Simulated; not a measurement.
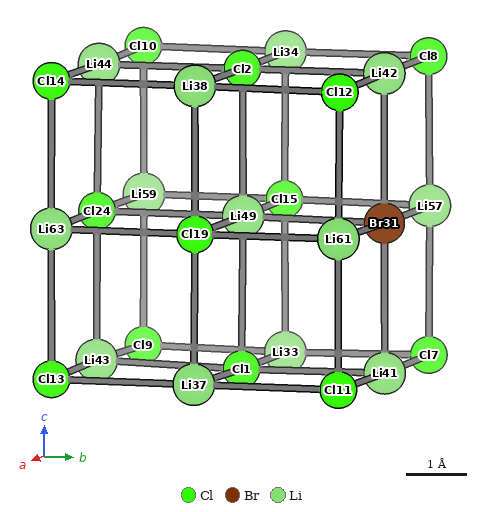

This is the input geometry for a relaxation of a crystal of Cl₂₈Br₄Li₃₂ (a generated structure, set up in P1). Style: ball-and-stick. Shown: the atoms within 5.0 Å of the atom that moves most (axes of the cell of the calculation), slightly off an axis.

Level of theory: DFT, PBEsol, PAW, plane waves.

(plane-wave cutoff 420 eV; k-point mesh 1 × 1 × 1; mesh shifted by (0.25, 0.25, 0.25); no spin polarisation; cell relaxed at fixed shape; force threshold 0.03 eV/Å; at most 80 steps)

```xyz
64
Lattice="10.2155 0.0000 0.0000 0.0000 10.2155 0.0000 0.0000 0.0000 10.2155" Properties=species:S:1:pos:R:3 pbc="T T T"
Cl    2.5830    0.0286   10.1947
Cl    2.5649    0.0411    5.1062
Cl    2.5404    5.1314   10.1940
Cl    2.5351    5.0761    5.0808
Cl    7.6831   10.1733   10.2133
Cl    7.6162    5.1201    0.0037
Cl    0.0112    2.5413    0.0139
Cl    0.0108    2.5371    5.1141
Cl   10.1760    7.6682   10.2053
Cl    0.0027    7.6810    5.1021
Cl    5.0901    2.5463    0.0095
Cl    5.0806    2.5681    5.0892
Cl    5.1022    7.6665    0.0045
Cl    5.1086    7.6685    5.0983
Cl   10.2063   10.1864    2.5773
Cl   10.1908    0.0121    7.6144
Cl   10.2003    5.0768    2.5176
Cl   10.2068    5.1216    7.6588
Cl    5.0793   10.2114    2.5706
Cl    5.1193    0.0089    7.7010
Cl    5.1291    5.1059    2.5329
Cl    5.1367    5.1014    7.6736
Cl    2.5812    2.5605    7.6735
Cl    2.5388    7.6630    2.5809
Cl    7.6485    2.5865    2.5594
Cl    7.6517    2.5043    7.6571
Cl    7.6574    7.6807    2.5483
Cl    7.6710    7.6667    7.6700
Br    7.6681    0.0076    5.0979
Br    7.6187    5.1026    5.1288
Br    2.5404    2.5556    2.5592
Br    2.5679    7.6686    7.6456
Li    0.0164   10.2108   10.1834
Li    0.0396    0.0051    5.1003
Li    0.0085    5.1360    0.0016
Li   10.2028    5.1060    5.0816
Li    5.1356   10.2065    0.0114
Li    5.1001   10.2140    5.1055
Li    5.1059    5.1106   10.2003
Li    5.0903    5.0844    5.0972
Li    2.5355    2.5582   10.2128
Li    2.5744    2.5634    5.1181
Li    2.5624    7.6647    0.0376
Li    2.5487    7.7010    5.0866
Li    7.6665    2.5357    0.0258
Li    7.6663    2.5740    5.1363
Li    7.6527    7.6687    0.0154
Li    7.6748    7.6518    5.0921
Li    2.5580    0.0503    2.5880
Li    2.5092    0.0116    7.6665
Li    2.5487    5.1037    2.5333
Li    2.5771    5.0969    7.6219
Li    7.6311    0.0044    2.5442
Li    7.6502   10.2133    7.6569
Li    7.7011    5.1025    2.5309
Li    7.6628    5.1067    7.6549
Li    0.0186    2.5622    2.5640
Li   10.2050    2.5597    7.6355
Li    0.0057    7.6934    2.5749
Li    0.0017    7.6433    7.7093
Li    5.1230    2.5565    2.5898
Li    5.0894    2.5959    7.7084
Li    5.1042    7.6645    2.5724
Li    5.1041    7.6220    7.6857
```

What does the optimiser find from here?

The energy falls by 0.236 eV per cell of the calculation in 3 geometry steps. The largest force component goes from 0.29 to 0.0059 eV/Å. The pressure goes from 0.16 to 0.03 GPa. The largest move relative to the cell is that of Li49, 0.12 Å along [0 −2 −1]. Largest moves by element: Li 0.12 Å, Cl 0.07 Å, Br 0.05 Å. Cell: a = b = c 10.215 → 10.222 Å (+0.1 %). Volume +0.2 %. Some distances before and after: Br31–Li49 2.505 → 2.614 Å, Br31–Li57 2.522 → 2.630 Å, Cl24–Li49 2.603 → 2.497 Å, Cl12–Li61 2.500 → 2.570 Å. Among the angles between lasting bonds that change: Cl15–Li49–Cl24 87.8° → 91.0°, Cl2–Li49–Br31 90.9° → 88.3°, Cl19–Li49–Br31 91.6° → 89.0°. The space group (tolerance 0.01 Å) goes from P1 (No. 1) to P2 (No. 3). Cost: 6.6 s on 1 × NVIDIA GB300 Max-Q with 8 threads of Arm Neoverse-V2, peak memory 1.7 GiB.

The end point in the same view:

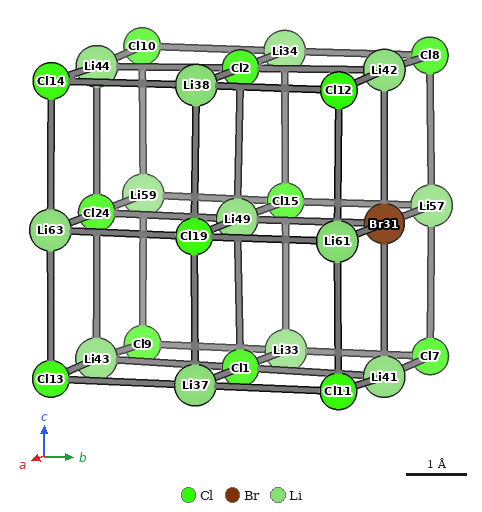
